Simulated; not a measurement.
# ZrO$_{2}$: geometry relaxation

System: ZrO$_{2}$, SMILES [O]=[Zr]=[O].
Method: MP2/def2-SVP, RHF, core potentials def2-SVP.

The geometry comes from this level: PBE0-D4/def2-TZVP.

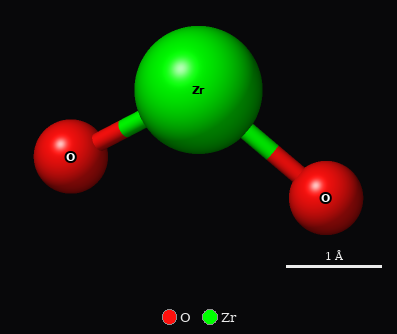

Figure 1. The starting structure (ball-and-stick view, seen at a tilt). Sticks mark near contacts. Bond lengths as drawn: O–Zr 1.76 Å.

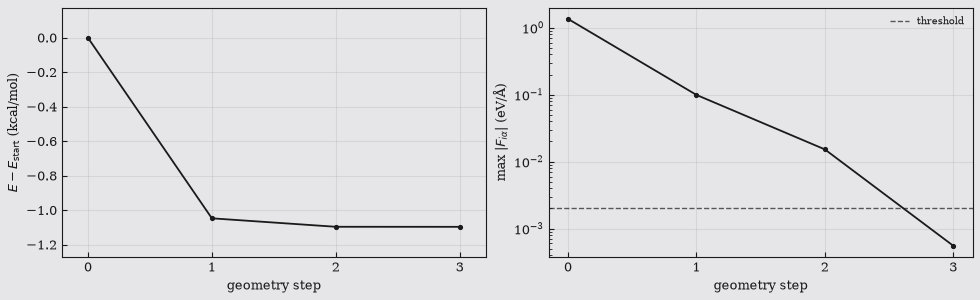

Figure 2. Progress of the relaxation, step by step (the first geometry is step 0 here and step 1 in the log).

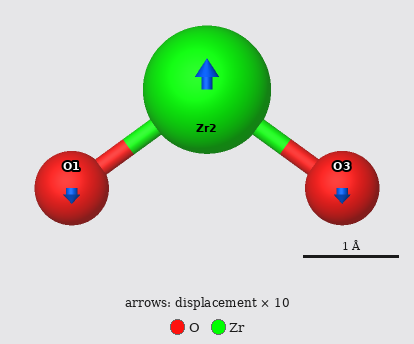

Figure 3. The starting structure with the displacements as blue arrows, magnified 10 times (ball-and-stick view, seen on its broad side). The two geometries are laid on each other by the best rigid fit. The atom that moves furthest after the best rigid fit is Zr2 (0.033 Å). Largest moves by element: Zr 0.033 Å, O 0.017 Å. Distances before and after: O1–Zr2 1.761 → 1.791 Å. Among the angles that change: O1–Zr2–O3 107.9° → 105.3°. After 3 geometry steps the energy has fallen by 1.10 kcal/mol. Largest force component: 1.4 eV/Å at the start, 0.00056 eV/Å at the end. (Atoms are counted from 1 in the order of the input.)

These pictures come from the run below.

## Input file
```yaml
crystal:
  periodic: [false, false, false]
  atoms:
    - {symbol: O, position_ang: [0.654500, 1.252500, 0.388400]}
    - {symbol: Zr, position_ang: [0.348500, -0.481700, 0.351800]}
    - {symbol: O, position_ang: [-1.003000, -0.770800, -0.740100]}
basis:
  gaussian:
    orbitals: def2-SVP
magnetization:
  spin_polarized: false
correlation:
  method: mp2
relax:
  f_tol: 0.002
```

Launch command:
```bash
dft run molecule.yaml --threads 1 --pin off --max-ram 3480MiB --events-out events.jsonl --progress --plain --runs-dir runs
```

## The program's output
```
The last accepted step is kept in runs//last_step.txt (removed where the run ends without a failure and the disk answers)
Functional definition: HF
  name "HF"
  exchange = exact_x
  correlation = 0
these checks for a lower state are left out or cut short: cluster_reference
627 factors; integrals over basis functions are off by at most 2.2e-4 eV
mean field evaluation 1: about -5323.0076 eV, gradient 7.9e1 eV
mean field evaluation 2: about -5323.0104 eV, gradient 7.9e1 eV
mean field evaluation 4: about -5336.6958 eV, gradient 5.2e0 eV
mean field evaluation 8: about -5336.8180 eV, gradient 2.3e-1 eV
mean field evaluation 16: about -5325.7027 eV, gradient 4.1e0 eV
mean field -5336.81880429 eV, -196.1244736319 hartree, gradient 1.9e-6 eV, S^2 0.000000; 0 other end points of the search recorded, 0 dependent functions left out
2 core orbitals not correlated: weight in the atoms' cores, before any rotation towards them, 1.000 or more for the frozen orbitals, at most 0.000 for the correlated occupied ones
reference -5336.81880429 eV, -196.1244736319 hartree; 12, 12 occupied and 45, 45 virtual orbitals, 627 factors
second order -17.99172330 eV of doubles, -0.00000000 eV of singles
the calculation of the forces begins
relax step   1: F+E_penalty+E_count = -5354.81052759 eV  Δ(F+E_penalty+E_count) = +0.000e0 eV  max|allowed force component| = 1.357e0 eV/Å  Δτ_max = 0.0000 Å  (95 SCF iters, accepted)
these checks for a lower state are left out or cut short: starts, cluster_reference, orbital_swaps, neighbouring_geometries, increment
627 factors; integrals over basis functions are off by at most 2.3e-4 eV
mean field evaluation 32: about -5336.6540 eV, gradient 1.3e-1 eV
mean field -5336.65413385 eV, -196.1184221048 hartree, gradient 1.9e-6 eV, S^2 0.000000; 0 other end points of the search recorded, 0 dependent functions left out
2 core orbitals not correlated: weight in the atoms' cores, before any rotation towards them, 1.000 or more for the frozen orbitals, at most 0.000 for the correlated occupied ones
reference -5336.65413385 eV, -196.1184221048 hartree; 12, 12 occupied and 45, 45 virtual orbitals, 627 factors
second order -18.20180173 eV of doubles, -0.00000000 eV of singles
the calculation of the forces begins
relax step   2: F+E_penalty+E_count = -5354.85593558 eV  Δ(F+E_penalty+E_count) = -4.541e-2 eV  max|allowed force component| = 9.939e-2 eV/Å  Δτ_max = 0.0442 Å  (45 SCF iters, accepted)
these checks for a lower state are left out or cut short: starts, cluster_reference, orbital_swaps, neighbouring_geometries, increment
627 factors; integrals over basis functions are off by at most 2.3e-4 eV
mean field -5336.68441547 eV, -196.1195349339 hartree, gradient 1.8e-6 eV, S^2 0.000000; 0 other end points of the search recorded, 0 dependent functions left out
2 core orbitals not correlated: weight in the atoms' cores, before any rotation towards them, 1.000 or more for the frozen orbitals, at most 0.000 for the correlated occupied ones
reference -5336.68441547 eV, -196.1195349339 hartree; 12, 12 occupied and 45, 45 virtual orbitals, 627 factors
second order -18.17364888 eV of doubles, -0.00000000 eV of singles
the calculation of the forces begins
relax step   3: F+E_penalty+E_count = -5354.85806435 eV  Δ(F+E_penalty+E_count) = -2.129e-3 eV  max|allowed force component| = 1.526e-2 eV/Å  Δτ_max = 0.0167 Å  (46 SCF iters, accepted)
these checks for a lower state are left out or cut short: starts, cluster_reference, orbital_swaps, neighbouring_geometries, increment
627 factors; integrals over basis functions are off by at most 2.3e-4 eV
mean field -5336.68137895 eV, -196.1194233440 hartree, gradient 2.5e-6 eV, S^2 0.000000; 0 other end points of the search recorded, 0 dependent functions left out
2 core orbitals not correlated: weight in the atoms' cores, before any rotation towards them, 1.000 or more for the frozen orbitals, at most 0.000 for the correlated occupied ones
reference -5336.68137895 eV, -196.1194233440 hartree; 12, 12 occupied and 45, 45 virtual orbitals, 627 factors
second order -18.17669811 eV of doubles, -0.00000000 eV of singles
the calculation of the forces begins
relax step   4: F+E_penalty+E_count = -5354.85807707 eV  Δ(F+E_penalty+E_count) = -1.272e-5 eV  max|allowed force component| = 5.555e-4 eV/Å  Δτ_max = 0.0009 Å  (36 SCF iters, accepted)
these checks for a lower state are left out or cut short: cluster_reference
627 factors; integrals over basis functions are off by at most 2.3e-4 eV
mean field evaluation 64: about -5336.2004 eV, gradient 1.2e1 eV
mean field -5336.68137895 eV, -196.1194233440 hartree, gradient 2.5e-6 eV, S^2 0.000000; 1 other end points of the search recorded, 0 dependent functions left out
2 core orbitals not correlated: weight in the atoms' cores, before any rotation towards them, 1.000 or more for the frozen orbitals, at most 0.000 for the correlated occupied ones
reference -5336.68137895 eV, -196.1194233440 hartree; 12, 12 occupied and 45, 45 virtual orbitals, 627 factors
second order -18.17669811 eV of doubles, -0.00000000 eV of singles
the calculation of the forces begins
Total energy: -5354.85807707 eV, -196.7874046791 hartree
Atom 0 at     0.646042     1.264031     0.379883 Å, force     0.000003     0.000528    -0.000064 eV/Å
Atom 1 at     0.365298    -0.504910     0.368754 Å, force     0.000411    -0.000555     0.000414 eV/Å
Atom 2 at    -1.011340    -0.759120    -0.748537 Å, force    -0.000414     0.000028    -0.000349 eV/Å
Dipole moment:     0.765079    -1.057485     0.772249 e Å
Checks for a lower state left out: cluster_reference
```

## Trajectory as extended XYZ (Å, eV, eV/Å), 4 frames, from step=1 to step=4
```
3
Properties=species:S:1:pos:R:3:forces:R:3 step=1 energy=-5354.81053
O     0.6545    1.2525    0.3884    0.0690   1.3572  -0.1137
Zr    0.3485   -0.4817    0.3518    0.9786  -1.3519   0.9877
O    -1.0030   -0.7708   -0.7401   -1.0475  -0.0053  -0.8739
3
Properties=species:S:1:pos:R:3:forces:R:3 step=2 energy=-5354.85594
O     0.6347    1.2573    0.3712    0.0783   0.0352   0.0610
Zr    0.3708   -0.5125    0.3743   -0.0463   0.0642  -0.0468
O    -1.0055   -0.7448   -0.7455   -0.0320  -0.0994  -0.0142
3
Properties=species:S:1:pos:R:3:forces:R:3 step=3 energy=-5354.85806
O     0.6467    1.2643    0.3804   -0.0039   0.0096  -0.0045
Zr    0.3648   -0.5043    0.3683    0.0111  -0.0153   0.0112
O    -1.0116   -0.7600   -0.7486   -0.0072   0.0057  -0.0067
3
Properties=species:S:1:pos:R:3:forces:R:3 step=4 energy=-5354.85808
O     0.6460    1.2640    0.3799    0.0000   0.0005  -0.0001
Zr    0.3653   -0.5049    0.3688    0.0004  -0.0006   0.0004
O    -1.0113   -0.7591   -0.7485   -0.0004   0.0000  -0.0003
```

## Results in brief

| quantity | value |
| --- | --- |
| outcome | converged |
| total energy | −196.787405 hartree |
| SCF energy | −196.119423 hartree |
| MP2 energy | −196.787405 hartree |
| correlation energy | −0.667981 hartree |
| basis functions | 59 |
| largest force | 0.001 eV/Å |
| SCF solution under orbital rotations | stable |
| hardware | 1 thread of Arm Neoverse V1, 24 GiB of memory available, shared host |
| wall time | 6 s |
| peak memory | 0.12 GiB |
